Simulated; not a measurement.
**Cu wire along [111], 7 atoms a period: bands by functional and under strain**

Aim: is the Cu wire along [111], 7 atoms a period a metal or a semiconductor?

Main program and level: unnamed code; DFT PBE, plane waves, PAW; relaxation of a wire's period, in the first sound run; inputs show where later runs differ.

## (1) The structure

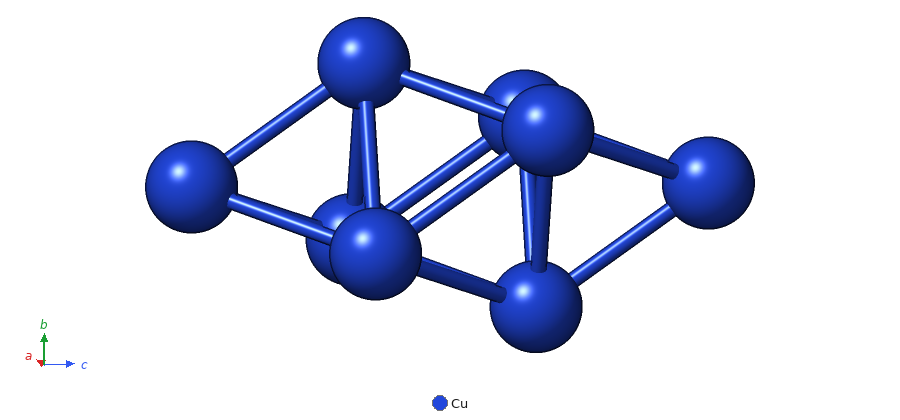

Start, viewed from the side, with the c axis across the page; copper blue. Some periodic images of atoms are drawn too.

The cell holds 7 atoms: 7 Cu. Cell: a = 9.367 Å, b = 9.764 Å, c = 6.287 Å, α = 90.0°, β = 90.0°, γ = 90.0°. Vacuum lies along a and b. The structure's axis is c.

## (2) Relaxation of atoms and period

Band widths follow the bond lengths, so the wire is relaxed first. The atoms and the third cell vector are free; the box across stays fixed as vacuum. A Fermi-Dirac smearing is set since the result may be a metal. The pressure printed is a third of the stress's trace over the whole box, vacuum included; only the stress along the axis is relaxed.

The input, input.yaml:

```yaml
crystal:
  lattice:
    - [9.367, 0.0, 0.0]
    - [0.0, 9.764, 0.0]
    - [0.0, 0.0, 6.2873444315]
  atoms:
    - { symbol: Cu, position: [0.499989197, 0.499993988, 0.0] }
    - { symbol: Cu, position: [0.362976407, 0.424105966, 0.333333333] }
    - { symbol: Cu, position: [0.499989197, 0.651770032, 0.333333333] }
    - { symbol: Cu, position: [0.637001987, 0.424105966, 0.333333333] }
    - { symbol: Cu, position: [0.362976407, 0.57588201, 0.666666667] }
    - { symbol: Cu, position: [0.499989197, 0.348217943, 0.666666667] }
    - { symbol: Cu, position: [0.637001987, 0.57588201, 0.666666667] }
kpoints:
  mp_grid: { grid: [1, 1, 13] }
scf:
  occupations: { method: fermi_dirac, width: 0.05 }
hamiltonian:
  xc: pbe
relax:
  cell: { fix: [a, b, alpha, beta, gamma] }
  max_steps: 60
```

Command:

```console
dft run input.yaml --threads 8 --pin off --max-ram 16384MiB --backend cpu --events-out ev --progress --plain --runs-dir out
```

Numbers of over 12 decimals in the logs are rounded to 6 here.

What it wrote:

```text
Engine: dft, aarch64-unknown-linux-gnu
Pseudopotentials: kind: paw
Pseudopotential: Cu, paw, valence charge 19, recommended cutoff 420 eV (normal), Cu.paw
Functional definition: PBE
  parameter kappa = 0.804
  parameter beta = 0.066725
  exchange = pbe_x(kappa = kappa, mu = beta*pi^2/3)
  correlation = pbe_c(beta = beta)
Crystal: 7 atoms, lattice volume = 575.037 Å³
Basis set: ecut = 420 eV, 11235 PW (Γ), exchange–correlation on 128×144×90 points (8 copies of the dense FFT grid, shifted against one another)
Bands: 80, of which v1, the nominal top of the filled ones, is band 67 counted from 1 (66 counted from 0)
Symmetry: 4 space group operations
Space group: P2/m (ITA 10), of the structure as read, at distance tolerance 8.3e-5 Å
k-points: 7 of 13
Non-local potential: Cu, projectors of the file, l = 0: 3, l = 1: 2, l = 2: 3, l = 3: 1
PAW form: soft (Blöchl's): semilocal exchange-correlation on the pseudo side does not see the compensation charge
PAW one-centre angular grid: Cu, 590 points (default); XC on 64 Gauss nodes
Initial density: superposition of atomic densities (neutral atoms: chi_scale 0, normalization atom), corrected by the library's trained network
Initial wavefunctions: pseudopotential atomic-orbital guess
Functional: x = pbe(κ = 0.804, μ = 0.219515), c = pbe(β = 0.066725)
SCF iter   1: F=—  HF=-46366.923901 eV  |F-HF|=—  |Δ(HF+E_count)|=         —  Δρ=4.27e-3  dr2=1.68e-1  ethr=1.77e-3  ⟨swp⟩=7.9  Hψ=2412  notcnv=0  defer=9
preconditioner: auto → LDOS  [metal: Δε(μ)=0.012 eV  Ē_g=5.156 eV  σ=0.050 eV  W_gap=0.06  n_scr=96 (ndim 8)  ℏωp=13.6 eV  f_vac=0.712  D(μ)=6.51/eV (n_scr^D=30)  β→1.0]
SCF iter   2: F=—  HF=-46366.937165 eV  |F-HF|=—  |Δ(HF+E_count)|=   1.33e-2  Δρ=6.55e-3  dr2=1.89e-1  ethr=1.26e-4  ⟨swp⟩=3.0  Hψ=1001  notcnv=0  defer=41
SCF iter   3: F=—  HF=-46366.913111 eV  |F-HF|=—  |Δ(HF+E_count)|=   2.41e-2  Δρ=4.12e-3  dr2=5.93e-2  ethr=1.26e-4  ⟨swp⟩=2.3  Hψ=844  notcnv=0  defer=41
SCF iter   4: F=—  HF=-46366.903037 eV  |F-HF|=—  |Δ(HF+E_count)|=   1.01e-2  Δρ=7.67e-4  dr2=4.71e-3  ethr=4.46e-5  ⟨swp⟩=2.0  Hψ=857  notcnv=0  defer=41
SCF iter   5: F=—  HF=-46366.902401 eV  |F-HF|=—  |Δ(HF+E_count)|=   6.36e-4  Δρ=4.21e-4  dr2=9.94e-4  ethr=3.54e-6  ⟨swp⟩=2.0  Hψ=1067  notcnv=0  defer=41
SCF iter   6: F=—  HF=-46366.902327 eV  |F-HF|=—  |Δ(HF+E_count)|=   7.49e-5  Δρ=1.13e-4  dr2=1.04e-4  ethr=7.47e-7  ⟨swp⟩=2.0  Hψ=772  notcnv=0  defer=41
SCF iter   7: F=—  HF=-46366.902382 eV  |F-HF|=—  |Δ(HF+E_count)|=   5.52e-5  Δρ=4.08e-5  dr2=1.22e-5  ethr=7.86e-8  ⟨swp⟩=2.0  Hψ=792  notcnv=0  defer=41
SCF iter   8: F=—  HF=-46366.902512 eV  |F-HF|=—  |Δ(HF+E_count)|=   1.30e-4  Δρ=1.65e-5  dr2=1.61e-6  ethr=9.21e-9  ⟨swp⟩=2.0  Hψ=792  notcnv=0  defer=41
SCF iter   9: F=—  HF=-46366.902513 eV  |F-HF|=—  |Δ(HF+E_count)|=   6.53e-7  Δρ=6.80e-6  dr2=1.97e-7  ethr=1.21e-9  ⟨swp⟩=2.0  Hψ=792  notcnv=0  defer=41
SCF iter  10: F=—  HF=-46366.902513 eV  |F-HF|=—  |Δ(HF+E_count)|=   7.43e-8  Δρ=6.22e-6  dr2=1.34e-7  ethr=7.52e-11  ⟨swp⟩=4.0  Hψ=1787  notcnv=0
SCF iter  11: F=-46366.902513 eV  HF=-46366.902513 eV  |F-HF|=3.25e-9  |Δ(HF+E_count)|=   1.09e-8  Δρ=1.12e-6  dr2=5.94e-9  ethr=7.52e-11  ⟨swp⟩=4.0  Hψ=1716  notcnv=0
SCF 1 converged in 11 iterations: F = -46366.902513 eV  dr2 = 5.94e-9
  greatest PAW one-centre occupation: 1.000 electrons in one spin orbital (limit 2), on the Cu atom at site 6 (counted from 0), in its partial waves of l = 0
relax step   1: F+E_penalty+E_count = -46366.90251288 eV  Δ(F+E_penalty+E_count) = +0.000e0 eV  max|allowed force component| = 9.141e-1 eV/Å  Δτ_max = 0.0000 Å  P = -1.546 GPa  Ω = 575.037 Å³  fix = [a, b, alpha, beta, gamma]  reactions: a -1.033, b -1.061 GPa; alpha -0.004 GPa/rad  (11 SCF iters, dr2 threshold 1.00e-7 eV, accepted)
Crystal: 7 atoms, lattice volume = 557.078 Å³
Basis set: ecut = 420 eV, 10907 PW (Γ), exchange–correlation on 128×144×90 points (8 copies of the dense FFT grid, shifted against one another)
Initial density: handed on by an earlier stage of this run
Initial wavefunctions: those handed on with the density
iter 1 solved again at ethr=1.13e-4 eV; its pass at ethr=3.10e-3 eV (dr2=1.51e-1 eV) is discarded
SCF iter   1: F=—  HF=-46367.347717 eV  |F-HF|=—  |Δ(HF+E_count)|=         —  Δρ=6.73e-3  dr2=1.55e-1  ethr=1.13e-4  ⟨swp⟩=2.4  Hψ=2654  notcnv=0
preconditioner: auto → LDOS  [metal: Δε(μ)=0.083 eV  Ē_g=5.433 eV  σ=0.050 eV  W_gap=0.35  n_scr=88 (ndim 8)  ℏωp=13.8 eV  f_vac=0.714  D(μ)=5.73/eV (n_scr^D=22)  β→1.0]
SCF iter   2: F=—  HF=-46367.455823 eV  |F-HF|=—  |Δ(HF+E_count)|=   1.08e-1  Δρ=1.40e-2  dr2=5.84e-1  ethr=1.13e-4  ⟨swp⟩=2.4  Hψ=1123  notcnv=0  recentre
SCF iter   3: F=—  HF=-46367.321212 eV  |F-HF|=—  |Δ(HF+E_count)|=   1.35e-1  Δρ=2.61e-3  dr2=2.44e-2  ethr=1.13e-4  ⟨swp⟩=2.0  Hψ=1156  notcnv=0  defer=41
SCF iter   4: F=—  HF=-46367.316291 eV  |F-HF|=—  |Δ(HF+E_count)|=   4.92e-3  Δρ=2.32e-4  dr2=3.08e-4  ethr=1.83e-5  ⟨swp⟩=2.0  Hψ=804  notcnv=0  defer=41
SCF iter   5: F=—  HF=-46367.316569 eV  |F-HF|=—  |Δ(HF+E_count)|=   2.77e-4  Δρ=1.57e-4  dr2=1.17e-4  ethr=2.31e-7  ⟨swp⟩=2.0  Hψ=936  notcnv=0  defer=41
SCF iter   6: F=—  HF=-46367.316580 eV  |F-HF|=—  |Δ(HF+E_count)|=   1.12e-5  Δρ=7.13e-5  dr2=2.63e-5  ethr=8.77e-8  ⟨swp⟩=2.0  Hψ=986  notcnv=0  defer=41
SCF iter   7: F=—  HF=-46367.316574 eV  |F-HF|=—  |Δ(HF+E_count)|=   5.30e-6  Δρ=2.46e-5  dr2=2.74e-6  ethr=1.98e-8  ⟨swp⟩=2.0  Hψ=790  notcnv=0  defer=41
SCF iter   8: F=—  HF=-46367.316575 eV  |F-HF|=—  |Δ(HF+E_count)|=   5.38e-7  Δρ=1.85e-5  dr2=1.40e-6  ethr=5.26e-10  ⟨swp⟩=4.0  Hψ=1794  notcnv=0
SCF iter   9: F=-46367.316575 eV  HF=-46367.316575 eV  |F-HF|=4.75e-8  |Δ(HF+E_count)|=   7.60e-8  Δρ=4.16e-6  dr2=8.75e-8  ethr=5.26e-10  ⟨swp⟩=2.7  Hψ=1837  notcnv=0
SCF 2 converged in 9 iterations: F = -46367.316575 eV  dr2 = 8.75e-8
relax step   2: F+E_penalty+E_count = -46367.31657490 eV  Δ(F+E_penalty+E_count) = -4.141e-1 eV  max|allowed force component| = 4.355e-1 eV/Å  Δτ_max = 0.0409 Å  P = -0.852 GPa  Ω = 557.078 Å³  energy of the carried Pulay correction = +1.914e-3 eV  fix = [a, b, alpha, beta, gamma]  reactions: a -0.444, b -0.477 GPa; alpha -0.003 GPa/rad  (9 SCF iters, dr2 threshold 7.00e-7 eV, accepted)
Crystal: 7 atoms, lattice volume = 529.003 Å³
Basis set: ecut = 420 eV, 10357 PW (Γ), exchange–correlation on 128×144×90 points (8 copies of the dense FFT grid, shifted against one another)
iter 1 solved again at ethr=1.79e-4 eV; its pass at ethr=3.10e-3 eV (dr2=2.39e-1 eV) is discarded
[...]
SCF iter   5: F=—  HF=-46367.478664 eV  |F-HF|=—  |Δ(HF+E_count)|=   3.85e-4  Δρ=1.77e-4  dr2=1.31e-4  ethr=2.64e-7  ⟨swp⟩=2.0  Hψ=977  notcnv=0  defer=41
SCF iter   6: F=—  HF=-46367.478715 eV  |F-HF|=—  |Δ(HF+E_count)|=   5.08e-5  Δρ=1.35e-4  dr2=6.74e-5  ethr=9.85e-8  ⟨swp⟩=2.0  Hψ=985  notcnv=0  defer=41
SCF iter   7: F=—  HF=-46367.478699 eV  |F-HF|=—  |Δ(HF+E_count)|=   1.63e-5  Δρ=3.40e-5  dr2=4.52e-6  ethr=5.07e-8  ⟨swp⟩=2.0  Hψ=962  notcnv=0  defer=41
SCF iter   8: F=-46367.478698 eV  HF=-46367.478699 eV  |F-HF|=4.05e-7  |Δ(HF+E_count)|=   2.11e-7  Δρ=1.13e-5  dr2=6.39e-7  ethr=5.26e-10  ⟨swp⟩=3.1  Hψ=2248  notcnv=0
SCF 3 converged in 8 iterations: F = -46367.478698 eV  dr2 = 6.39e-7
relax step   3: F+E_penalty+E_count = -46367.47869842 eV  Δ(F+E_penalty+E_count) = -1.621e-1 eV  max|allowed force component| = 2.861e-1 eV/Å  Δτ_max = 0.0330 Å  P = +0.358 GPa  Ω = 529.003 Å³  energy of the carried Pulay correction = +5.030e-3 eV  fix = [a, b, alpha, beta, gamma]  reactions: a +0.469, b +0.426 GPa; alpha -0.001 GPa/rad  (8 SCF iters, dr2 threshold 7.00e-7 eV, accepted)
[...]
relax step   4: F+E_penalty+E_count = -46367.50609081 eV  Δ(F+E_penalty+E_count) = -2.739e-2 eV  max|allowed force component| = 2.900e-2 eV/Å  Δτ_max = 0.0301 Å  P = +0.051 GPa  Ω = 524.354 Å³  energy of the carried Pulay correction = +5.562e-3 eV  fix = [a, b, alpha, beta, gamma]  reactions: a +0.147, b +0.103 GPa; alpha -0.003 GPa/rad  (7 SCF iters, dr2 threshold 7.00e-7 eV, accepted)
[...]
relax step   5: F+E_penalty+E_count = -46367.51014456 eV  Δ(F+E_penalty+E_count) = -4.054e-3 eV  max|allowed force component| = 9.522e-3 eV/Å  Δτ_max = 0.0159 Å  P = +0.083 GPa  Ω = 516.675 Å³  energy of the carried Pulay correction = +6.450e-3 eV  fix = [a, b, alpha, beta, gamma]  reactions: a +0.127, b +0.081 GPa; alpha -0.005 GPa/rad  (8 SCF iters, dr2 threshold 5.26e-8 eV, accepted)
Basis set: ecut = 420 eV, 10133 PW (Γ), exchange–correlation on 128×144×80 points (8 copies of the dense FFT grid, shifted against one another)
Initial wavefunctions: pseudopotential atomic-orbital guess (no wavefunctions were taken with the density)
iter 1 solved again at ethr=4.40e-6 eV; its pass at ethr=3.10e-3 eV (dr2=5.85e-3 eV) is discarded
SCF iter   1: F=—  HF=-46367.500765 eV  |F-HF|=—  |Δ(HF+E_count)|=         —  Δρ=1.66e-4  dr2=2.58e-5  ethr=4.40e-6  ⟨swp⟩=2.7  Hψ=3495  notcnv=0
eigensolver tolerance schedule: the retry pair's looser diagonalisation over-reported the residual by 225.46 of it (diagonalisation noise at 0.47 of the residual, at the tolerance the schedule requests for it); recorded, not acted on — ethr = c·dr2/N_el stays at c = 1.0e-1
preconditioner: auto → LDOS  [insulator: Δε(μ)=0.132 eV  Ē_g=5.749 eV  σ=0.050 eV  W_gap=0.57  n_scr=86 (ndim 8)  ℏωp=14.3 eV  f_vac=0.710  D(μ)=4.48/eV (n_scr^D=10)  ε∞_Penn≈7.2  β→1.0]
SCF iter   2: F=—  HF=-46367.500953 eV  |F-HF|=—  |Δ(HF+E_count)|=   1.88e-4  Δρ=4.20e-4  dr2=5.50e-4  ethr=1.94e-8  ⟨swp⟩=3.0  Hψ=1108  notcnv=0
SCF iter   3: F=—  HF=-46367.500911 eV  |F-HF|=—  |Δ(HF+E_count)|=   4.17e-5  Δρ=3.65e-4  dr2=3.60e-4  ethr=1.94e-8  ⟨swp⟩=3.0  Hψ=1270  notcnv=0
SCF iter   4: F=—  HF=-46367.500828 eV  |F-HF|=—  |Δ(HF+E_count)|=   8.31e-5  Δρ=1.22e-4  dr2=4.11e-5  ethr=1.94e-8  ⟨swp⟩=2.0  Hψ=1028  notcnv=0
SCF iter   5: F=—  HF=-46367.500835 eV  |F-HF|=—  |Δ(HF+E_count)|=   6.53e-6  Δρ=2.74e-5  dr2=2.42e-6  ethr=1.94e-8  ⟨swp⟩=2.0  Hψ=821  notcnv=0
SCF iter   6: F=—  HF=-46367.500923 eV  |F-HF|=—  |Δ(HF+E_count)|=   8.82e-5  Δρ=8.33e-6  dr2=2.45e-7  ethr=1.82e-9  ⟨swp⟩=2.0  Hψ=821  notcnv=0
SCF iter   7: F=—  HF=-46367.500923 eV  |F-HF|=—  |Δ(HF+E_count)|=   5.09e-8  Δρ=7.17e-7  dr2=4.26e-9  ethr=1.85e-10  ⟨swp⟩=2.0  Hψ=826  notcnv=0
SCF iter   8: F=—  HF=-46367.500923 eV  |F-HF|=—  |Δ(HF+E_count)|=   3.37e-9  Δρ=5.26e-7  dr2=1.49e-9  ethr=3.20e-12  ⟨swp⟩=2.0  Hψ=833  notcnv=0
SCF iter   9: F=—  HF=-46367.500923 eV  |F-HF|=—  |Δ(HF+E_count)|=  4.07e-10  Δρ=1.82e-7  dr2=1.38e-10  ethr=1.12e-12  ⟨swp⟩=2.0  Hψ=832  notcnv=0
SCF iter  10: F=—  HF=-46367.500923 eV  |F-HF|=—  |Δ(HF+E_count)|=  2.18e-11  Δρ=1.86e-7  dr2=1.06e-10  ethr=1.00e-12  ⟨swp⟩=5.0  Hψ=1965  notcnv=0
SCF iter  11: F=-46367.500923 eV  HF=-46367.500923 eV  |F-HF|=5.82e-11  |Δ(HF+E_count)|=  3.64e-11  Δρ=9.58e-8  dr2=2.97e-11  ethr=1.00e-12  ⟨swp⟩=3.0  Hψ=1699  notcnv=0
SCF 6 converged in 11 iterations: F = -46367.500923 eV  dr2 = 2.97e-11
relax step   6: F+E_penalty+E_count = -46367.50092283 eV  Δ(F+E_penalty+E_count) = +9.222e-3 eV  max|allowed force component| = 9.870e-3 eV/Å  Δτ_max = 0.0000 Å  P = +0.087 GPa  Ω = 516.675 Å³  fix = [a, b, alpha, beta, gamma]  reactions: a +0.132, b +0.085 GPa; alpha -0.005 GPa/rad  stress off target by 4.38e-2 GPa on what of the cell is left free  SCF on the basis re-selected at this cell (its energy is not comparable with the rows above)  (11 SCF iters)
basis re-selected at this cell: Δ(F+E_penalty+E_count) = +9.222e-3 eV, ΔP = +0.004 GPa vs the last step (what re-selecting the basis moved, of the pressure what is left beyond the Pulay correction that the steps carried, after the strain that the cell walked since its last selection, with what the two solves' SCF thresholds leave and, on support functions, any second-order correction that the steps lacked; it is no measure of the basis error at this ecutwfc). The dense FFT grid was sized anew with the basis: this SCF ran on 64×72×40 points, the steps before it on 64×72×45, so part of this shift can come from that change (see relax.cell in the input reference). [rest of the remark cut]
SCF converged after 11 iterations
Free energy (F): -46367.500923 eV
Harris-Foulkes:  -46367.500923 eV  (|F-HF|=5.82e-11)
Internal energy: -46367.464253 eV  (E = F + TS)
E sigma→0 (E₀):  -46367.482588 eV
Entropy (-TS):   -0.036670 eV (-5.239 meV/atom)
Fermi energy:    -1.145601 eV
--- Per-component energies (eV) ---
  E_band       = -4769.519321
  E_kinetic    = 2098.746457
  E_local      = -83619.452451  (includes V_loc(G=0)·N_el)
  E_nonlocal   = 2772.727692
  E_hartree    = 39001.664285
  E_xc         = -611.320007
  E_vxc        = -787.255483  (∫ρ·V_xc dr)
  E_paw        = -11680.451502  (= ΣΔE_a)
  E_vpaw       = -3237.615477  (= ΣTr[D̂ρ^β])
  E_aug_tail   = 0.001953  (compensation charges beyond the density's cutoff)
  E_ewald      = 5670.619320
  E_smearing   = -0.036670  (= −TS)
  E_closure    = 0.000000  (closes the sum)
  Σ components = -46367.500923   (vs F -46367.500923, Δ=0.00e0)
--- Forces (eV/Å), atoms counted from 1 ---
  atom   1  Cu     0.00000000     0.00000000     0.00000000
  atom   2  Cu    -0.00956032    -0.00447877    -0.00047553
  atom   3  Cu     0.00000000     0.00986982    -0.00023851
  atom   4  Cu     0.00956032    -0.00447877    -0.00047553
  atom   5  Cu    -0.00956032     0.00447877     0.00047553
  atom   6  Cu    -0.00000000    -0.00986982     0.00023851
  atom   7  Cu     0.00956032     0.00447877     0.00047553
  max |Σ_I F_I| component: 1.08e-19 eV/Å
--- Stress (GPa, compression-positive) ---
        0.131583      -0.000000      -0.000000
       -0.000000       0.085417       0.004531
       -0.000000       0.004531       0.043819
  P = ⅓ Tr σ = 0.0869 GPa (0.869 kbar)
--- Relaxed structure (5 steps of the walk, 5 accepted, 1 SCFs on fresh bases) ---
  F+E_penalty+E_count = -46367.50092283 eV   max|allowed force component| = 9.870e-3 eV/Å   (the final SCF, on the basis selected at the relaxed cell)
  cell:  # Å, volume = 516.6752 Å³
    - [9.367, 0, 0]
    - [0, 9.764, 0]
    - [0, 0, 5.649231]
  atoms:
    - { symbol: Cu, position: [0.499989, 0.5, 0] }
    - { symbol: Cu, position: [0.365840, 0.425387, 0.331863] }
    - { symbol: Cu, position: [0.499989, 0.648844, 0.331350] }
    - { symbol: Cu, position: [0.634138, 0.425387, 0.331863] }
    - { symbol: Cu, position: [0.365840, 0.574613, 0.668137] }
    - { symbol: Cu, position: [0.499989, 0.351156, 0.668650] }
    - { symbol: Cu, position: [0.634138, 0.574613, 0.668137] }
```

Elapsed: 18 s, on 8 threads of Arm Neoverse V2, shared host; peak memory 1.6 GiB.

The steps of the relaxation:

```csv
step,energy less that of the first step (eV),largest force component (eV/Å),pressure (GPa),volume (Å³)
1,0.0000,0.9141,-1.55,575.04
2,-0.4141,0.4355,-0.85,557.08
3,-0.5762,0.2861,0.36,529.00
4,-0.6036,0.0290,0.05,524.35
5,-0.6076,0.0095,0.08,516.68
6*,-0.5984,0.0099,0.09,516.68
```

Relaxation steps marked * repeat the geometry before them on a plane-wave basis chosen anew for their cell, so energy and pressure can jump there.

Forces are held to the 4 operations that the run works with; a distortion that breaks them can't arise in this run.

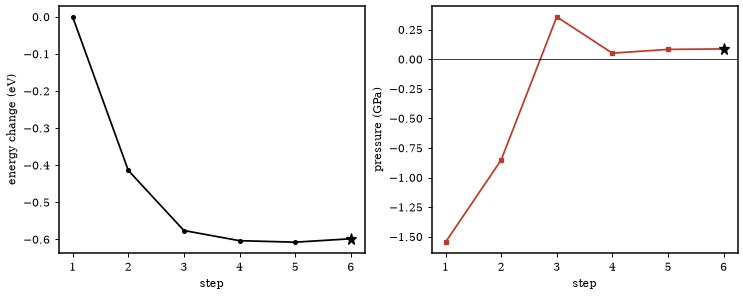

Energy and pressure along the relaxation. Stars mark steps on a basis chosen anew.

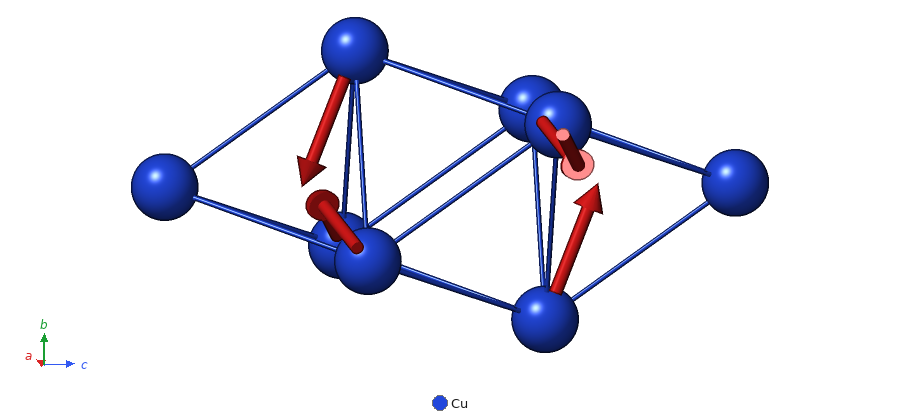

Displacements in the relaxation, exaggerated, measured against the changing cell; the longest in the cell stands for 0.03 Å. Some periodic images of atoms are drawn too.

```csv
cell as run,before,after,change
c (Å),6.287,5.649,-10.1 %
```

The atoms that moved most (Å, along periodic axes as changes of fractional coordinates times the final cell, across vacuum about the mean position):

```csv
atom,dx,dy,dz,length
Cu6,0.000,0.029,0.011,0.031
Cu3,0.000,-0.029,-0.011,0.031
Cu7,-0.027,-0.012,0.008,0.031
Cu5,0.027,-0.012,0.008,0.031
Cu4,-0.027,0.012,-0.008,0.031
Cu2,0.027,0.012,-0.008,0.031
```

Final coordinates:

```cif
data_structure
_symmetry_space_group_name_H-M 'P 1'
_symmetry_Int_Tables_number 1
_cell_length_a 9.3670
_cell_length_b 9.7640
_cell_length_c 5.6492
_cell_angle_alpha 90.000
_cell_angle_beta 90.000
_cell_angle_gamma 90.000
_cell_volume 516.68
loop_
_atom_site_label
_atom_site_type_symbol
_atom_site_fract_x
_atom_site_fract_y
_atom_site_fract_z
_atom_site_occupancy
Cu1 Cu 0.49999 0.50000 0.00000 1
Cu2 Cu 0.36584 0.42539 0.33186 1
Cu3 Cu 0.49999 0.64884 0.33135 1
Cu4 Cu 0.63414 0.42539 0.33186 1
Cu5 Cu 0.36584 0.57461 0.66814 1
Cu6 Cu 0.49999 0.35116 0.66865 1
Cu7 Cu 0.63414 0.57461 0.66814 1
```

This step gave:

| Quantity | Value |
| --- | --- |
| energy at zero smearing | -46367.4826 eV |
| cell length along the wire | 5.649 Å |

The cell's length comes to 5.649 Å with spin left out.

[end of part 1 of 3]

[Logs are printed without paths, hosts, clocks, repeated set-up lines and the standing remarks that a program may print on its own settings, such as how far it seeks lower states.]

[Hosts, paths, dates, database ids (printed as entryN), source tags and the programs' standing remarks are cut or masked in the printed files.]
